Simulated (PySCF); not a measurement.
## Electronic structure of C$_{3}$H$_{7}$PS in real space

Input file:

```
{"job": {"kind": "uv", "xc": "B3LYP", "basis": "def2-SVPD", "nstates": 8, "ntriplets": 3}, "charge": 0, "multiplicity": 1}
C      1.373672     0.567417     0.480042
C      0.142171    -0.298626     0.474798
C     -0.333559    -0.855279    -0.884489
P     -1.485581     0.308516    -0.089958
S     -3.225821    -0.147137     0.620283
H      1.327615     1.303144    -0.320837
H      1.478116     1.091576     1.427919
H      2.259224    -0.049089     0.326926
H      0.088282    -1.010005     1.295497
H      0.232634    -0.547557    -1.753026
H     -0.630755    -1.896803    -0.907430
H     -1.224798     1.533158    -0.695752
```

Command:

```sh
OMP_NUM_THREADS=1 python probes_run.py task.json out
```

Geometry: GFN2-xTB.

All numbers below come from B3LYP/def2-SVPD, SCF density, gas phase in PySCF.

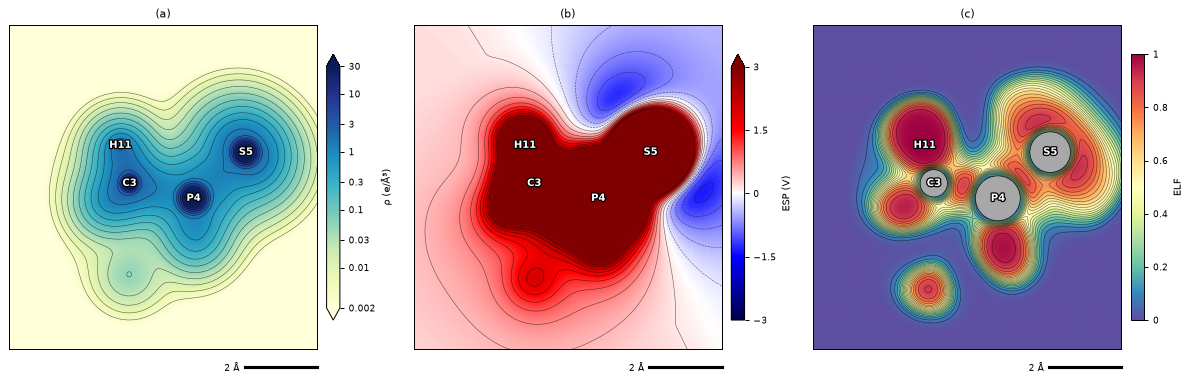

Figure 1. (a) electron density; (b) electrostatic potential; (c) ELF on the plane of atoms P4, C3 and H11. Grey discs cover the atomic cores in the ELF map.

Describe what can be read from this map.

- The plane passes through C, P, S and H nuclei.
- C–P (1.82 Å): the density is about 1.1 e/Å³ at the midpoint; the ELF peaks at about 0.85 between the atoms (localised, covalent bonding).
- P–S (1.93 Å): ρ is about 1.2 e/Å³ halfway; the ELF peaks at about 0.85 between the atoms; localised, covalent bonding.
- C–H (1.08 Å): the density is about 2 e/Å³ at the midpoint; the ELF climbs to about 1 towards the hydrogen, as it does in any bond to H: an ordinary covalent bond to hydrogen.
- The ELF also peaks beside S5, away from the bonds: lone-pair regions.
- In this plane, outside the dense part of the molecule, the potential is most negative (−1.3 V) near S5.

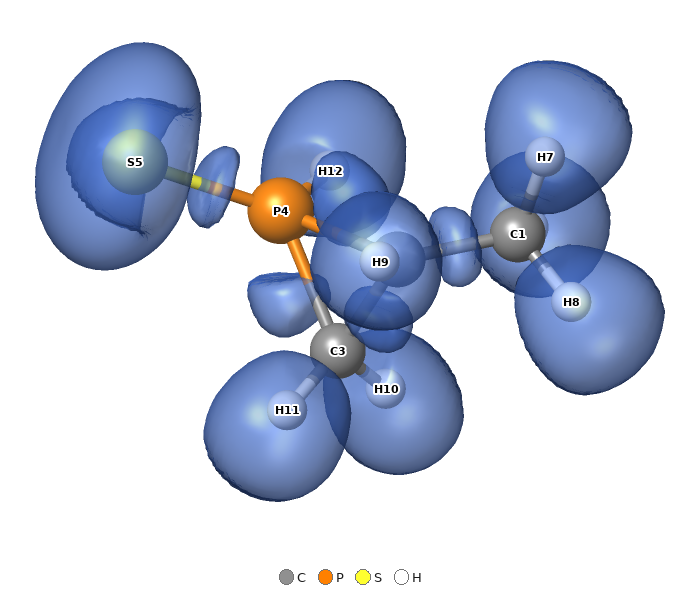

Figure 2. Isosurface of the ELF at 0.8 (blue), seen across its widest extent. Core shells and regions of very low density are left out.

Identify the bonds, lone pairs and shells in this picture.

The surface consists of two regions between bonded C–C atoms (shared pairs), two regions between bonded C–P atoms (shared pairs), one region between bonded P–S atoms (shared pairs), seven regions around hydrogen nuclei and one ring or bowl of non-bonding electrons around S. Along the contacts the grid gives the following. C–C (1.51 Å): the ELF peaks at about 0.95 between the atoms (a shared electron pair).

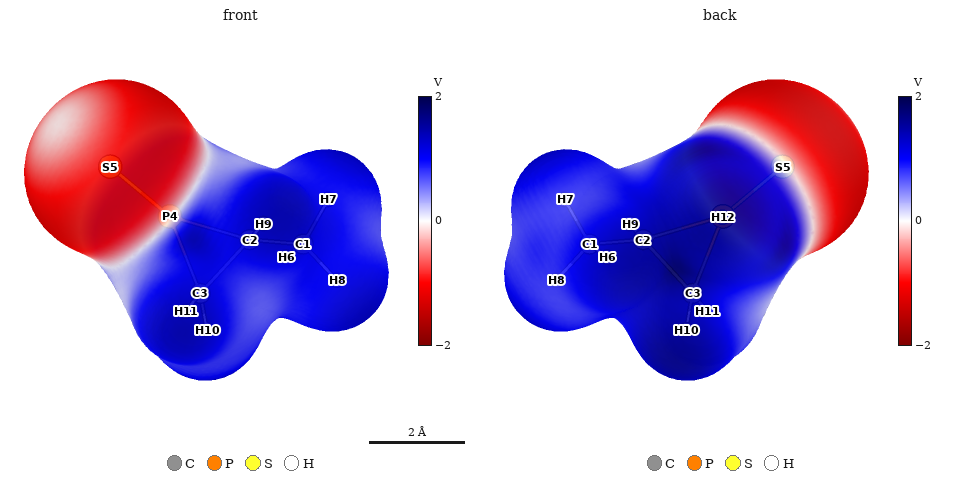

Figure 3. The molecular electrostatic potential painted on the density surface at 0.004 e/bohr³, seen from the front and from behind; the colour scale runs from red (negative) to blue (positive).

Which sites attract a positive test charge, and which a negative one?

A positive charge is drawn to the negative regions and a negative charge to the positive ones. The most negative region (about −1.4 V) lies over S5, the most positive (about +1.7 V) over the C, H and P atoms.

How polar is the molecule by this calculation?

Its dipole moment is 4.46 D.

Time and hardware: the TDDFT B3LYP/def2-SVPD run behind this (12 atoms in its input) needed 21 s of wall time on one thread of Arm Neoverse V1, with a peak memory of 0.69 GiB. The host was shared with other jobs, which can slow a run.
